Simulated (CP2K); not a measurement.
# C2H3ClSi (SMILES C=C[Si]Cl): PM6

Aim: the energy difference between two shapes of C2H3ClSi at PM6, from 2 runs. 

Program for the calculation: CP2K 2026.2.

2 further runs of the same task are left out: 2 set aside as unsound or not needed.

## (1) The structure to begin with

The species is C2H3ClSi (7 atoms), meant as a triplet with charge 0. As SMILES, `C=C[Si]Cl`. Geometry: relaxed at GFN2-xTB.

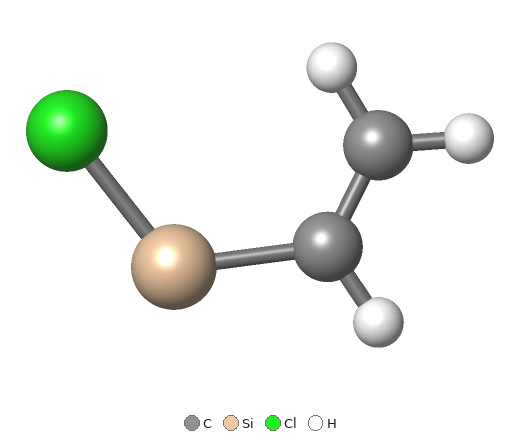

The structure, seen from a chosen angle (carbon grey, silicon light orange, chlorine green, hydrogen white).

## (2) Energy and gradient at PM6

Input file molecule.xyz:

```xyz
7

C     -0.201070     0.971700     0.252470
C      0.739370     0.012810     0.130660
Si     0.390810    -1.703810    -0.437930
Cl    -1.519620    -2.279380    -0.934500
H      0.060130     1.958960     0.591340
H     -1.236710     0.799420     0.021410
H      1.767080     0.240290     0.376550
```

Input file mol.inp:

```
&FORCE_EVAL
  METHOD QS
  &DFT
    MULTIPLICITY 3
    LSD T
    &QS
      METHOD PM6
      EPS_DEFAULT 1.0E-10
      &SE
        &COULOMB
          CUTOFF [angstrom] 50
          RC_RANGE [angstrom] 0
        &END COULOMB
        &EXCHANGE
          CUTOFF [angstrom] 50
          RC_RANGE [angstrom] 0
        &END EXCHANGE
      &END SE
    &END QS
    &POISSON
      PERIODIC NONE
      POISSON_SOLVER ANALYTIC
    &END POISSON
    &SCF
      SCF_GUESS ATOMIC
      EPS_SCF 1.0E-06
      MAX_SCF 80
      ADDED_MOS 2
      &DIAGONALIZATION
        ALGORITHM STANDARD
      &END DIAGONALIZATION
      &MIXING
        METHOD DIRECT_P_MIXING
        ALPHA 0.4
      &END MIXING
    &END SCF
    &PRINT
      &MOMENTS
        PERIODIC F
        REFERENCE COM
        MAX_MOMENT 1
      &END MOMENTS
      &MO ON
        ENERGIES T
        OCCUPATION_NUMBERS T
        NDIGITS 6
        &EACH
          QS_SCF 0
        &END EACH
        ADD_LAST NUMERIC
      &END MO
      &HIRSHFELD OFF
      &END HIRSHFELD
    &END PRINT
  &END DFT
  &SUBSYS
    &CELL
      ABC 11.3 12.2 9.5
      PERIODIC NONE
    &END CELL
    &TOPOLOGY
      COORD_FILE_NAME molecule.xyz
      COORD_FILE_FORMAT XYZ
      &CENTER_COORDINATES
      &END CENTER_COORDINATES
    &END TOPOLOGY
  &END SUBSYS
  &PRINT
    &FORCES ON
    &END FORCES
  &END PRINT
&END FORCE_EVAL
&GLOBAL
  PROJECT mol
  RUN_TYPE ENERGY_FORCE
  PRINT_LEVEL MEDIUM
&END GLOBAL
```

Started as:

```sh
OMP_NUM_THREADS=1 cp2k.psmp mol.inp > mol.out
```

What it wrote, cut to the lines that bear on the results:

```text
CP2K| version string:                                       CP2K version 2026.2
[...]
 GLOBAL| Method name                                                        CP2K
[...]
 GLOBAL| Run type                                                   ENERGY_FORCE
[...]
                             - Atoms:                                          7
[...]
                             - Spherical basis functions:                     29
[...]
 Number of electrons:                                                         12
[...]
     1 P_Mix/Diag. 0.40E+00    0.0     0.47121175       -18.0465152608 -1.80E+01
[...]
    35 DIIS/Diag.  0.20E-06    0.0     0.00000065       -22.4341928495  3.08E-12
  *** SCF run converged in    35 steps ***
  Core-core repulsion energy [eV]:                           1001.45361758718127
  Core Hamiltonian energy [eV]:                              -961.51985762832931
  Two-electron integral energy [eV]:                        -1300.79838619724387
  Electronic energy [eV]:                                   -1611.91905072695135
  Total energy [eV]:                                         -610.46543313976997
  Atomic reference energy [eV]:                               613.03808918130119
  Heat of formation [kcal/mol]:                                59.32686240120999
[...]
 SE_DIPOLE| Moment [Debye]         -1.30380002      -0.93704083      -0.50075472
 SE_DIPOLE| Derivative [a.u.]       0.00000000       0.00000000       0.00000000
 ENERGY| Total FORCE_EVAL ( QS ) energy [hartree]            -22.434192849502040
 FORCES| Atomic forces [hartree/bohr]
 FORCES|   Atom     x               y               z               |f|
 FORCES|      1  7.09315162E-03 -1.28714103E-02 -2.60540158E-03   1.49256196E-02
 FORCES|      2 -7.09330390E-03  1.58053695E-03 -7.15148263E-04   7.30236224E-03
 FORCES|      3 -5.58159253E-04  9.25085575E-03  2.63383737E-03   9.63467556E-03
 FORCES|      4 -2.57814852E-03 -4.54554854E-03 -1.79167986E-03   5.52439843E-03
 FORCES|      5 -2.51780123E-03  4.29466878E-03  8.26119547E-04   5.04638252E-03
 FORCES|      6 -5.53336431E-03  3.86985383E-03  1.97561754E-04   6.75521428E-03
 FORCES|      7  1.11876256E-02 -1.57895652E-03  1.45471103E-03   1.13917626E-02
 FORCES| Sum     2.56739074E-16 -1.80411242E-16  3.08780779E-16
 FORCES| Total atomic force                                       4.40237138E-16
[...]
```

Run time: 1 s. Hardware: 1 thread of Intel Xeon 6975P-C (Granite Rapids), shared host; peak memory 0.18 GiB.

## (3) The distorted shape at the same level

Input file molecule.xyz:

```xyz
7

C     -0.184269     0.972307     0.237882
C      0.745964     0.021251     0.138903
Si     0.393546    -1.663931    -0.429293
Cl    -1.524066    -2.249229    -0.902055
H      0.070354     1.934785     0.623448
H     -1.222334     0.799702     0.022023
H      1.735597     0.223820     0.373999
```

Changes to mol.inp since step 2:

```diff
@@ -1,6 +1,13 @@
+&GLOBAL
+  PROJECT_NAME mol
+  RUN_TYPE ENERGY_FORCE
+  PRINT_LEVEL MEDIUM
+&END GLOBAL
+
 &FORCE_EVAL
-  METHOD QS
+  METHOD QUICKSTEP
   &DFT
+    CHARGE 0
     MULTIPLICITY 3
-    LSD T
+    UNRESTRICTED_KOHN_SHAM T
     &QS
@@ -57,3 +64,3 @@
     &CELL
-      ABC 11.3 12.2 9.5
+      ABC [angstrom] 11.3 12.2 9.5
       PERIODIC NONE
@@ -72,6 +79 @@
 &END FORCE_EVAL
-&GLOBAL
-  PROJECT mol
-  RUN_TYPE ENERGY_FORCE
-  PRINT_LEVEL MEDIUM
-&END GLOBAL
```

Started as:

```sh
OMP_NUM_THREADS=1 cp2k.psmp mol.inp > mol.out
```

What it wrote, cut to the lines that bear on the results:

```text
CP2K| version string:                                       CP2K version 2026.2
[...]
 GLOBAL| Method name                                                        CP2K
[...]
 GLOBAL| Run type                                                   ENERGY_FORCE
[...]
                             - Atoms:                                          7
[...]
                             - Spherical basis functions:                     29
[...]
 Number of electrons:                                                         12
[...]
     1 P_Mix/Diag. 0.40E+00    0.0     0.46995706       -17.9925295811 -1.80E+01
[...]
    32 DIIS/Diag.  0.15E-06    0.0     0.00000099       -22.4317585753 -1.53E-12
  *** SCF run converged in    32 steps ***
  Core-core repulsion energy [eV]:                           1009.58613774241087
  Core Hamiltonian energy [eV]:                              -962.84108995678253
  Two-electron integral energy [eV]:                        -1314.28848191006455
  Electronic energy [eV]:                                   -1619.98533091181480
  Total energy [eV]:                                         -610.39919316940404
  Atomic reference energy [eV]:                               613.03808918130119
  Heat of formation [kcal/mol]:                                60.85439252724407
[...]
 SE_DIPOLE| Moment [Debye]         -1.26910678      -0.92541847      -0.51624371
 SE_DIPOLE| Derivative [a.u.]       0.00000000       0.00000000       0.00000000
 ENERGY| Total FORCE_EVAL ( QS ) energy [hartree]            -22.431758575275893
 FORCES| Atomic forces [hartree/bohr]
 FORCES|   Atom     x               y               z               |f|
 FORCES|      1 -9.01370884E-03 -1.94310394E-03  4.42177955E-03   1.02261789E-02
 FORCES|      2 -1.10087837E-02 -7.03213522E-03 -6.79036398E-03   1.47225435E-02
 FORCES|      3 -4.86275538E-03 -6.05758014E-03 -2.60342984E-03   8.19258896E-03
 FORCES|      4 -1.46314086E-03 -4.18421321E-03 -1.53613441E-03   4.69128238E-03
 FORCES|      5 -2.02719332E-03  1.08399357E-02  5.36714198E-04   1.10409140E-02
 FORCES|      6 -6.77947824E-03  4.56347948E-03 -1.90355921E-03   8.39107906E-03
 FORCES|      7  3.51550604E-02  3.81361732E-03  7.87499369E-03   3.62275789E-02
 FORCES| Sum     2.15105711E-16  3.88578059E-16 -3.46944695E-18
 FORCES| Total atomic force                                       4.44156967E-16
[...]
```

Wall time 1.1 s (1 thread of Intel Xeon 6975P-C (Granite Rapids), shared host); peak memory 0.18 GiB.

## (4) Results

At PM6:

```
                                                  quantity          value
                                 first shape: total energy   -22.43419 Eh
                                first shape: dipole moment         1.68 D
           first shape: HOMO energy (highest over α and β)       -6.48 eV
            first shape: LUMO energy (lowest over α and β)       -2.72 eV
    first shape: heat of formation at this unrelaxed shape  59.3 kcal/mol
                     first shape: largest force on an atom     0.768 eV/Å
                             distorted shape: total energy   -22.43176 Eh
                            distorted shape: dipole moment         1.65 D
       distorted shape: HOMO energy (highest over α and β)       -6.48 eV
        distorted shape: LUMO energy (lowest over α and β)       -2.68 eV
distorted shape: heat of formation at this unrelaxed shape  60.9 kcal/mol
                 distorted shape: largest force on an atom     1.863 eV/Å
                    energy change with the atoms displaced       0.066 eV
```

In words: With the atoms displaced the energy rises by 0.07 eV (1.5 kcal/mol). The first shape isn't relaxed at this level, so the change isn't measured from a minimum. The largest force (first shape) is 0.77 eV/Å: the shape isn't a stationary point for this species at this level.
